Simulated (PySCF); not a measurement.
Run report: Cl⁴⁺, atomic calculation

Cl⁴⁺, configuration 1s2 2s2 2p6 3s2 3p1, multiplicity 2. Computed at this level: unrestricted r2SCANh, even-tempered 21s13p5d5f, spin-free X2C-1e, Gaussian nucleus (PySCF).

Key numbers:

| quantity | value |
| --- | --- |
| outcome | converged |
| total energy | −456.774216 hartree |
| ⟨S²⟩ | 0.756 |
| ⟨L²⟩ | 2.02 |
| SCF iterations | 5 |
| hardware | 1 CPU thread, shared host |
| CPU time | 3.8 s (integrals apart) |

Input file:
```python
from pyscf import gto, scf, dft, mp, cc
mol = gto.M(atom="Cl 0 0 0", charge=4, spin=1, symmetry="D2h",
            basis=gto.etbs([(0, 21, 0.054, 2.5), (1, 13, 0.071, 2.5), (2, 5, 0.92, 2.7), (3, 5, 1.4, 2.7)]),
            nucmod="G")
mf = dft.UKS(mol, xc="HYB_MGGA_XC_R2SCANH").sfx2c1e()
mf.irrep_nelec = {'Ag': (3, 3), 'B1u': (1, 1), 'B2u': (2, 1), 'B3u': (1, 1)}
mf.kernel()
```

The script is an equivalent of what the driver set up; the driver started from orbitals of its own, so the log can be shorter than this script's would be, and it computed the properties (radii, ⟨L²⟩, response) afterwards. It held the occupations shell by shell, which the script's counts by irreducible representation don't always enforce.

The program's output (extracts):
```
damping factor = 0
level_shift factor = 0
DIIS = <class 'pyscf.scf.diis.CDIIS'>
diis_start_cycle = 1
diis_space = 10
diis_damp = 0
SCF conv_tol = 1e-09
SCF conv_tol_grad = None
number electrons alpha = 7  beta = 6
XC functionals = HYB_MGGA_XC_R2SCANH
    M. Bursch, H. Neugebauer, S. Ehlert, and S. Grimme.,  J. Chem. Phys. 156, 134105 (2022)
cycle= 1 E= -456.774032673174  delta_E= -0.00759  |g|= 0.0188  |ddm|= 0.104
cycle= 2 E= -456.774207505421  delta_E= -0.000175  |g|= 0.00393  |ddm|= 0.0141
cycle= 3 E= -456.774216245281  delta_E= -8.74e-06  |g|= 0.000604  |ddm|= 0.00371
cycle= 4 E= -456.774216297168  delta_E= -5.19e-08  |g|= 0.000109  |ddm|= 0.000241
cycle= 5 E= -456.774216298088  delta_E= -9.2e-10  |g|= 2.43e-06  |ddm|= 3.21e-05
converged SCF energy = -456.774216298088  <S^2> = 0.75554731  2S+1 = 2.0055396
```

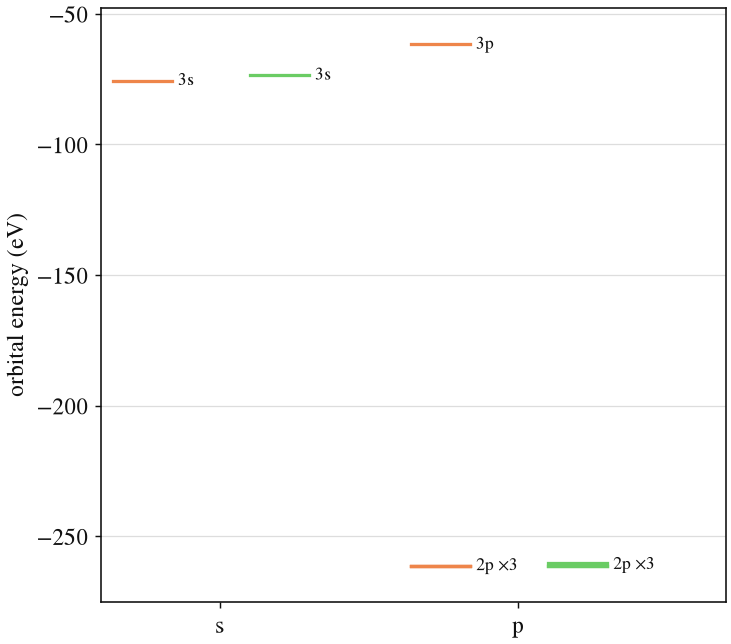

Fig. 1: Orbital energies of the mean field, from the top down to −261.4 eV, by angular momentum, α spin at the left of each column and β at the right; ×n counts the orbitals under one label. The highest filled orbital is 3p α at −61.7 eV, the lowest empty one p α at −58.7 eV.

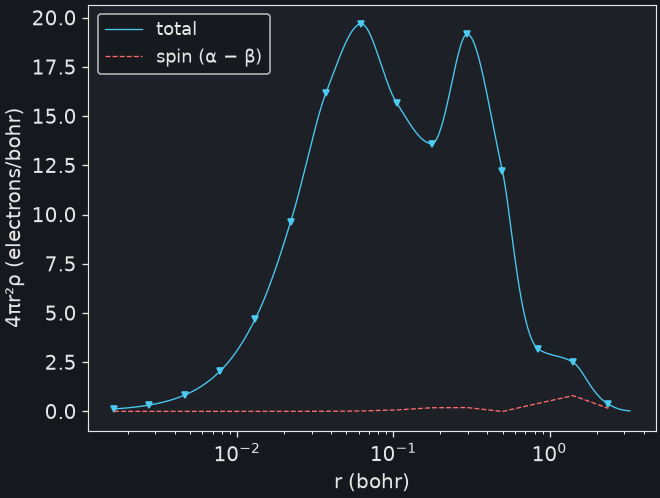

Fig. 2: Spherically averaged radial density 4πr²ρ of the mean field and its spin part; markers are the stored points, which are sparse, and the line is a monotone interpolation between them. The largest stored value is 19.7 electrons/bohr at r = 0.062 bohr. Root-mean-square radii of the shells: 1s 0.105, 2p 0.450, 2s 0.480, 3s 1.45, 3p 1.55 bohr.
